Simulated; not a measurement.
**Single-point calculation, with input and output: BN**

BN (P4/nmm, 4 atoms in the cell), computed with DFT PBE, scalar-relativistic, plane waves, PAW, no spin polarisation.

The structure was made by swapping elements on the sites of another compound; it need not be a known phase. It belongs to a series of runs on one base structure; here: litharge type (P4/nmm, No. 129). Figures and captions count atoms from 1; the log counts them from 0 in places.

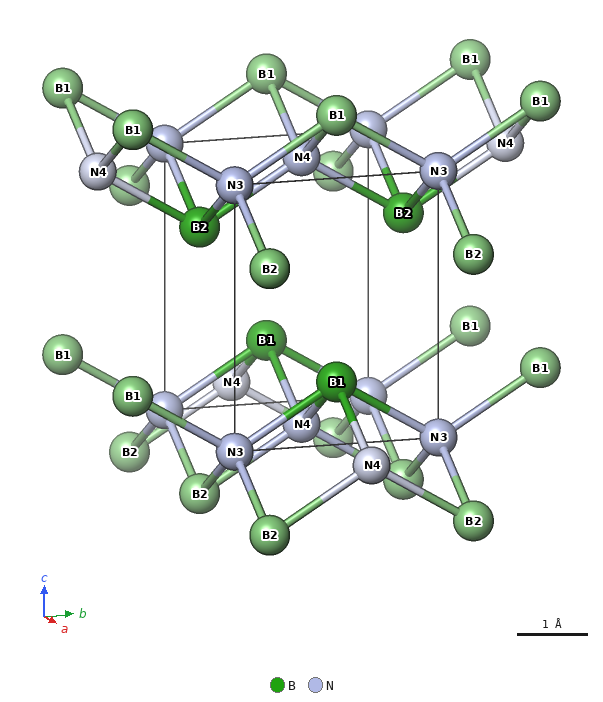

**Figure 1.** The structure as given in the input (ball-and-stick view of the cell of the calculation, seen slightly off an axis; neighbours outside the cell are drawn fainter; atoms are numbered from 1 in the order of the input). Near neighbours in the crystal (not all of them lie inside the picture): B has 4 N at 1.80 Å; N has 4 B at 1.80 Å.

**Input file**
```yaml
crystal:
  lattice:
    - [3.0955931061, 0.0, 0.0]
    - [0.0, 3.0955931061, 0.0]
    - [0.0, 0.0, 3.9115510716]
  atoms:
    - { symbol: B, position: [0.0, 0.5, 0.2351] }
    - { symbol: B, position: [0.5, 0.0, 0.7649] }
    - { symbol: "N", position: [0.0, 0.0, 0.0] }
    - { symbol: "N", position: [0.5, 0.5, 0.0] }
basis:
  ecutwfc: 420
kpoints:
  mp_grid: { grid: [6, 6, 6] }
hamiltonian:
  xc: pbe
scf:
  occupations: { method: gaussian, width: 0.1 }
  lower_state_search: "off"
output:
  forces: true
  stress: true
  eigenvalues: true
```

Hardware: 1 thread of Arm Neoverse V1, 24 GiB of memory available, shared host.

Launch command:
```bash
dft run input.yaml --threads 1 --pin off --max-ram 2560MiB --backend cpu --events-out ev --progress --plain --runs-dir out
```

**Log**
```
Engine: dft, aarch64-unknown-linux-gnu
Pseudopotentials: kind: paw
Pseudopotential: B, paw, valence charge 3, recommended cutoff 420 eV (normal), B.paw
Pseudopotential: N, paw, valence charge 5, recommended cutoff 420 eV (normal), N.paw
Functional definition: PBE
  parameter kappa = 0.804
  parameter beta = 0.06672455060314922
  exchange = pbe_x(kappa = kappa, mu = beta*pi^2/3)
  correlation = pbe_c(beta = beta)
Crystal: 4 atoms, lattice volume = 37.483 Å³
Basis set: ecut = 420 eV, 741 PW (Γ), exchange–correlation on 48×48×54 points (8 copies of the dense FFT grid, shifted against one another)
Bands: 12, of which v1, the nominal top of the filled ones, is band 8 counted from 1 (7 counted from 0)
Symmetry: 16 space group operations
Space group: P4/nmm (ITA 129), of the structure as read, at distance tolerance 3.3e-5 Å
k-points: 40 of 216
Non-local potential: B, projectors of the file, l = 0: 2, l = 1: 2, l = 2: 1
Non-local potential: N, projectors of the file, l = 0: 2, l = 1: 2, l = 2: 1
PAW form: soft (Blöchl's): semilocal exchange-correlation on the pseudo side does not see the compensation charge
PAW one-centre angular grid: B, 110 points (default); XC on 64 Gauss nodes
PAW one-centre angular grid: N, 110 points (default); XC on 64 Gauss nodes
Initial density: superposition of atomic densities (neutral atoms: chi_scale 0, normalization atom), corrected by the library's trained network
Initial wavefunctions: pseudopotential atomic-orbital guess
Functional: x = pbe(κ = 0.804, μ = 0.2195149727645171), c = pbe(β = 0.06672455060314922)
SCF iter   1: F=—  HF=-1072.873157 eV  |F-HF|=—  |Δ(HF+E_count)|=         —  Δρ=6.94e-3  dr2=3.62e-2  ethr=1.77e-3  ⟨swp⟩=3.7  Hψ=2335  notcnv=0
preconditioner: auto → none  [metal: Δε(μ)=0.057 eV  Ē_g=11.009 eV  σ=0.100 eV  W_gap=0.31  n_scr=6 (ndim 8)  ℏωp=24.3 eV  f_vac=0.000  D(μ)=4.29/eV (n_scr^D=64)  sad-step TF]
SCF iter   2: F=—  HF=-1072.873316 eV  |F-HF|=—  |Δ(HF+E_count)|=   1.58e-4  Δρ=4.56e-3  dr2=1.60e-2  ethr=2.26e-4  ⟨swp⟩=1.0  Hψ=800  notcnv=0
SCF iter   3: F=—  HF=-1072.873296 eV  |F-HF|=—  |Δ(HF+E_count)|=   1.99e-5  Δρ=7.97e-4  dr2=1.41e-4  ethr=9.98e-5  ⟨swp⟩=1.0  Hψ=479  notcnv=0
SCF iter   4: F=—  HF=-1072.873331 eV  |F-HF|=—  |Δ(HF+E_count)|=   3.57e-5  Δρ=9.53e-5  dr2=6.72e-6  ethr=8.80e-7  ⟨swp⟩=2.6  Hψ=810  notcnv=0
SCF iter   5: F=—  HF=-1072.873342 eV  |F-HF|=—  |Δ(HF+E_count)|=   1.05e-5  Δρ=1.72e-5  dr2=9.89e-8  ethr=4.20e-8  ⟨swp⟩=1.1  Hψ=492  notcnv=0
SCF iter   6: F=-1072.873342 eV  HF=-1072.873342 eV  |F-HF|=3.98e-10  |Δ(HF+E_count)|=   3.23e-8  Δρ=1.61e-6  dr2=7.91e-10  ethr=6.18e-10  ⟨swp⟩=2.3  Hψ=1738  notcnv=0
the search or the solves at the SCF's close seem to have found levels that the self-consistency loop had missed (the run counts 1). By its estimate they hold under 1e-12 electrons; where the run keeps them, the occupations were computed again with them
SCF 1 converged in 6 iterations: F = -1072.873342 eV  dr2 = 7.91e-10
  greatest PAW one-centre occupation: 0.829 electrons in one spin orbital (limit 2), on the N atom at site 3 (counted from 0), in its partial waves of l = 0
SCF converged after 6 iterations
Free energy (F): -1072.873342 eV
Harris-Foulkes:  -1072.873342 eV  (|F-HF|=3.98e-10)
Internal energy: -1072.850825 eV  (E = F + TS)
E sigma→0 (E₀):  -1072.862084 eV
Entropy (-TS):   -0.022517 eV (-5.629 meV/atom)
Fermi energy:    6.311960 eV
--- Per-component energies (eV) ---
  E_band       = -15.502705
  E_kinetic    = 333.298586
  E_local      = -575.191508  (includes V_loc(G=0)·N_el)
  E_nonlocal   = 115.986022
  E_hartree    = 184.705477
  E_xc         = -176.468245
  E_vxc        = -218.678562  (∫ρ·V_xc dr)
  E_paw        = -408.704976  (= ΣΔE_a)
  E_vpaw       = -40.328384  (= ΣTr[D̂ρ^β])
  E_aug_tail   = 0.000162  (compensation charges beyond the density's cutoff)
  E_ewald      = -546.476342
  E_smearing   = -0.022517  (= −TS)
  E_closure    = -0.000000  (closes the sum)
  Σ components = -1072.873342   (vs F -1072.873342, Δ=0.00e0)
--- Forces (eV/Å), atoms counted from 1 ---
  atom   1  B      0.00000000     0.00000000    -4.61502141
  atom   2  B      0.00000000     0.00000000     4.61502141
  atom   3  N      0.00000000     0.00000000     0.00000000
  atom   4  N     -0.00000000     0.00000000    -0.00000000
  max |Σ_I F_I| component: 1.67e-16 eV/Å
--- Stress (GPa, compression-positive) ---
      -15.613948       0.000000       0.000000
        0.000000     -15.613948       0.000000
        0.000000       0.000000     -39.561405
  P = ⅓ Tr σ = -23.5964 GPa (-235.964 kbar)
--- Band table (eV; the first three rows and the last of 40) ---
  k-point 0: bands = ["-12.7786", "-4.6745", "-1.1005", "-0.5560", "-0.5560", "2.2354", "5.7175", "6.1997", "6.1997", "9.4185", "11.0138", "13.2033"]
  k-point 1: bands = ["-12.7406", "-4.6626", "-1.8091", "-0.5208", "-0.5208", "3.3079", "5.6347", "6.1574", "6.1574", "9.4961", "10.6379", "12.4573"]
  k-point 2: bands = ["-12.6621", "-4.6383", "-2.7350", "-0.4485", "-0.4485", "5.2241", "5.4760", "6.0647", "6.0647", "9.3630", "9.9870", "11.6889"]
  k-point 39: bands = ["-8.5990", "-8.5990", "-3.6900", "-3.6900", "1.0607", "1.0607", "5.4623", "5.4623", "8.8741", "8.8741", "14.0535", "14.0535"]
```

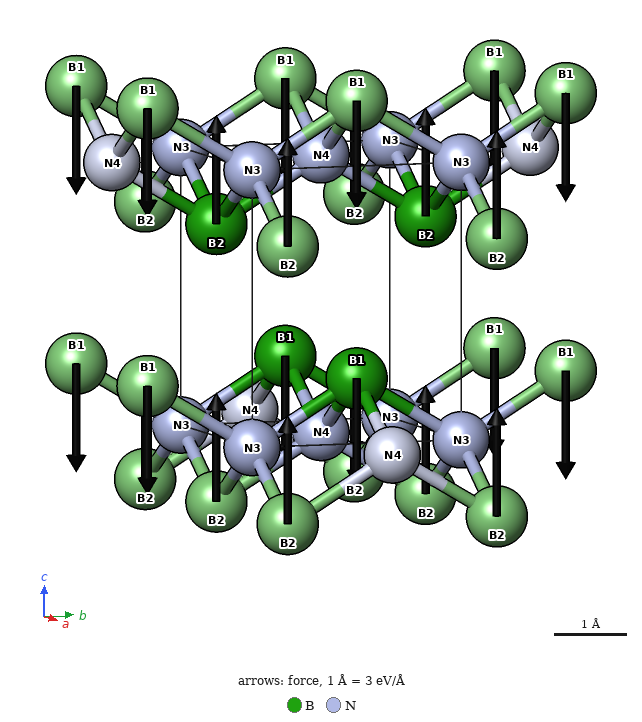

**Figure 2.** Forces on the atoms as black arrows (ball-and-stick view of the cell of the calculation, seen slightly off an axis; neighbours outside the cell are drawn fainter; atoms are numbered from 1 in the order of the input). The largest act on B1, B2 (4.62 eV/Å). The geometry is not a stationary point of this energy.

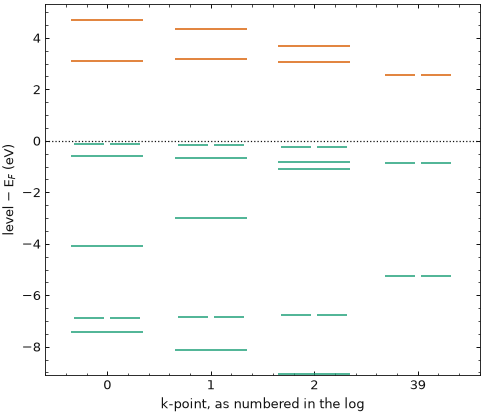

**Figure 3.** Kohn–Sham levels near the Fermi level (dotted) at the few k-points that the log prints; levels within 0.02 eV of each other stand side by side. The system is metallic on the full mesh.

**Results in brief**

| quantity | value |
| --- | --- |
| outcome | converged |
| space group (tolerance 0.01 Å) | P4/nmm (129) |
| electrons treated | 16 |
| free energy | −1072.8733 eV |
| Fermi energy | 6.312 eV |
| gap on the k-point mesh | none (metallic) |
| pressure | −23.60 GPa |
| largest force (length of the vector) | 4.615 eV/Å |
| wall time | 1.4 s |
| peak memory | 0.28 GiB |
